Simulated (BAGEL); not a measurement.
# HF/STO-3G (density fitting with qzvpp-jkfit) run of CH3NSSi (Si(NCS)H3)

What is the vertical ionisation energy of CH3NSSi (Si(NCS)H3) at HF/STO-3G (density fitting with qzvpp-jkfit)? 

The results are computed with BAGEL 1.2.2.

7 further runs of the same task are left out: 5 that didn't finish, 2 set aside as unsound or not needed.

## 1. The molecule

CH3NSSi: 7 atoms, total charge 0, spin state singlet. As SMILES, `[H][Si]([H])([H])N=C=S`. Geometry: relaxed at GFN2-xTB.

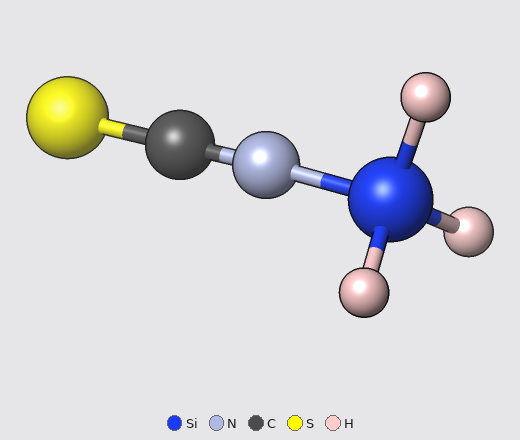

Viewed from a chosen angle; silicon blue, nitrogen light blue, carbon dark grey, sulfur yellow, hydrogen pink.

## 2. A single-point energy at HF/STO-3G (density fitting with qzvpp-jkfit)

Input file input.json:

```json
{ "bagel" : [

{
  "title" : "molecule",
  "basis" : "sto-3g",
  "df_basis" : "qzvpp-jkfit",
  "angstrom" : "true",
  "geometry" : [
    { "atom" : "Si", "xyz" : [      -0.002120,      -0.002250,      -1.126530 ] },
    { "atom" : "N", "xyz" : [      -0.011450,       0.030840,       0.590010 ] },
    { "atom" : "C", "xyz" : [       0.002610,       0.008600,       1.777500 ] },
    { "atom" : "S", "xyz" : [       0.013190,      -0.011980,       3.329490 ] },
    { "atom" : "H", "xyz" : [       1.403140,      -0.007420,      -1.519630 ] },
    { "atom" : "H", "xyz" : [      -0.704610,       1.207660,      -1.541340 ] },
    { "atom" : "H", "xyz" : [      -0.700770,      -1.225460,      -1.509500 ] }
  ]
},

{ "title" : "hf" },

{ "title" : "print", "file" : "orbitals.molden", "orbitals" : "true" }

]}
```

The run is started by

```sh
BAGEL_NUM_THREADS=1 BAGEL input.json > input.out
```

The program printed:

```text
* using 1 threads per process

  ===============================================================
  ===============================================================

  *** Geometry ***

  { "atom" : "Si", "xyz" : [     -0.004006,     -0.004252,     -2.128833 ] },
  { "atom" : "N", "xyz" : [     -0.021637,      0.058279,      1.114957 ] },
  { "atom" : "C", "xyz" : [      0.004932,      0.016252,      3.358988 ] },
  { "atom" : "S", "xyz" : [      0.024925,     -0.022639,      6.291824 ] },
  { "atom" : "H", "xyz" : [      2.651550,     -0.014022,     -2.871685 ] },
  { "atom" : "H", "xyz" : [     -1.331520,      2.282147,     -2.912710 ] },
  { "atom" : "H", "xyz" : [     -1.324263,     -2.315784,     -2.852542 ] },

  Number of auxiliary basis functions:      462

  Since a DF basis is specified, we compute 2- and 3-index integrals:
    o Being stored without compression. Storage requirement is 0.004 GB

  Number of basis functions:       31
  Number of electrons      :       46

    * METHOD: MOLECULE                             0.13

  *** RHF ***

  === Nuclear Repulsion ===
   173.1284137341

      * DIIS with orbital gradients will be used.

  === RHF iteration (sto-3g) ===
      0       -771.59022740          0.01508690           0.02
      1       -771.64216831          0.00851328           0.02
      2       -771.66159272          0.00085092           0.02
      3       -771.66197337          0.00019308           0.02
      4       -771.66199563          0.00012064           0.02
      5       -771.66200086          0.00002699           0.02
      6       -771.66200161          0.00000373           0.02
      7       -771.66200162          0.00000052           0.02
      8       -771.66200162          0.00000014           0.02
      9       -771.66200162          0.00000005           0.02
     10       -771.66200162          0.00000002           0.02
     11       -771.66200162          0.00000001           0.02
     12       -771.66200162          0.00000001           0.02
    * SCF iteration converged.

    * Permanent dipole moment:
           (   -0.004250,     0.016443,     1.498525) a.u.

    * METHOD: HF                                   0.34

    * METHOD: PRINT                                0.00

  ===============================================================
```

Run time: 0.64 s. Hardware: 1 thread of Arm Neoverse V2, shared host.

## 3. The doublet cation at the same level

Input file input.json:

```json
{ "bagel": [

{
  "title": "molecule",
  "basis": "sto-3g",
  "df_basis": "qzvpp-jkfit",
  "angstrom": "true",
  "geometry": [
    { "atom": "Si", "xyz": [   -0.002120,   -0.002250,   -1.126530 ] },
    { "atom": "N", "xyz": [   -0.011450,    0.030840,    0.590010 ] },
    { "atom": "C", "xyz": [    0.002610,    0.008600,    1.777500 ] },
    { "atom": "S", "xyz": [    0.013190,   -0.011980,    3.329490 ] },
    { "atom": "H", "xyz": [    1.403140,   -0.007420,   -1.519630 ] },
    { "atom": "H", "xyz": [   -0.704610,    1.207660,   -1.541340 ] },
    { "atom": "H", "xyz": [   -0.700770,   -1.225460,   -1.509500 ] }
  ]
},
{
  "title": "uhf",
  "charge": 1,
  "nopen": 1
},
{
  "title": "print",
  "file": "orbitals.molden",
  "orbitals": "true"
}

]}
```

The run is started by

```sh
BAGEL_NUM_THREADS=1 BAGEL input.json > input.out
```

The program printed:

```text
* using 1 threads per process

  ===============================================================
  ===============================================================

  *** Geometry ***

  { "atom" : "Si", "xyz" : [     -0.004006,     -0.004252,     -2.128833 ] },
  { "atom" : "N", "xyz" : [     -0.021637,      0.058279,      1.114957 ] },
  { "atom" : "C", "xyz" : [      0.004932,      0.016252,      3.358988 ] },
  { "atom" : "S", "xyz" : [      0.024925,     -0.022639,      6.291824 ] },
  { "atom" : "H", "xyz" : [      2.651550,     -0.014022,     -2.871685 ] },
  { "atom" : "H", "xyz" : [     -1.331520,      2.282147,     -2.912710 ] },
  { "atom" : "H", "xyz" : [     -1.324263,     -2.315784,     -2.852542 ] },

  Number of auxiliary basis functions:      462

  Since a DF basis is specified, we compute 2- and 3-index integrals:
    o Being stored without compression. Storage requirement is 0.004 GB

  Number of basis functions:       31
  Number of electrons      :       46

    * METHOD: MOLECULE                             0.13

  *** Open-shell HF ***

  === Nuclear Repulsion ===
   173.1284137341

      * DIIS with orbital gradients will be used.

  === UHF iteration (sto-3g) ===
      0       -771.38777904          0.03002600           0.04
      1       -771.46271862          0.01536299           0.04
      2       -771.48042301          0.00949675           0.04
      3       -771.48708481          0.00160509           0.04
      4       -771.48893928          0.00068971           0.04
      5       -771.49021625          0.00037504           0.04
      6       -771.49063721          0.00035835           0.04
      7       -771.49192207          0.00018555           0.04
      8       -771.49223167          0.00004296           0.04
      9       -771.49223882          0.00002797           0.04
     10       -771.49225323          0.00002757           0.04
     11       -771.49227705          0.00002315           0.04
     12       -771.49228610          0.00001284           0.04
     13       -771.49228720          0.00000401           0.04
     14       -771.49228778          0.00000367           0.04
     15       -771.49228799          0.00000086           0.04
     16       -771.49228799          0.00000036           0.04
     17       -771.49228799          0.00000028           0.04
     18       -771.49228799          0.00000027           0.04
     19       -771.49228799          0.00000026           0.04
     20       -771.49228799          0.00000026           0.04
     21       -771.49228799          0.00000026           0.04
     22       -771.49228799          0.00000026           0.04
     23       -771.49228799          0.00000026           0.04
     24       -771.49228799          0.00000026           0.04
     25       -771.49228799          0.00000026           0.04
     26       -771.49228799          0.00000026           0.04
[... 46 lines of this table left out ...]
     73       -771.49228828          0.00000010           0.04
     74       -771.49228828          0.00000007           0.04
     75       -771.49228828          0.00000010           0.04
     76       -771.49228829          0.00000007           0.04
     77       -771.49228829          0.00000007           0.04
     78       -771.49228829          0.00000004           0.04
     79       -771.49228829          0.00000013           0.04
     80       -771.49228829          0.00000003           0.04
     81       -771.49228829          0.00000011           0.04
     82       -771.49228829          0.00000012           0.04
     83       -771.49228829          0.00000006           0.04
     84       -771.49228830          0.00000003           0.04
     85       -771.49228830          0.00000001           0.04
    * SCF iteration converged.

    * S^2 (UHF) is 0.9559

    * Permanent dipole moment:
           (    0.000471,    -0.007569,    -0.081549) a.u.

    * METHOD: UHF                                  3.46

    * METHOD: PRINT                                0.00

  ===============================================================
```

Run time: 3.9 s. Hardware: 1 thread of Arm Neoverse V2, shared host.

## 4. Summary of results

At HF/STO-3G (density fitting with qzvpp-jkfit):

```
                                          quantity          value
                     singlet CH3NSSi: total energy  -771.66200 Eh
                    singlet CH3NSSi: dipole moment         3.81 D
                      singlet CH3NSSi: HOMO energy       -5.80 eV
                      singlet CH3NSSi: LUMO energy        9.09 eV
                    singlet CH3NSSi: HOMO–LUMO gap       14.90 eV
                      doublet cation: total energy  -771.49229 Eh
                              doublet cation: ⟨S²⟩          0.956
vertical ionisation energy (to the doublet cation)       4.618 eV
```

What this shows: The vertical ionisation energy comes to 4.62 eV (106 kcal/mol). −ε(HOMO) before ionisation, 5.80 eV, is 1.19 eV above this ionisation energy. In a minimal basis such a difference can be off by several eV, whatever the method. ⟨S²⟩ (doublet cation) is 0.96 where a pure doublet has 0.75: the reference is spin-contaminated.
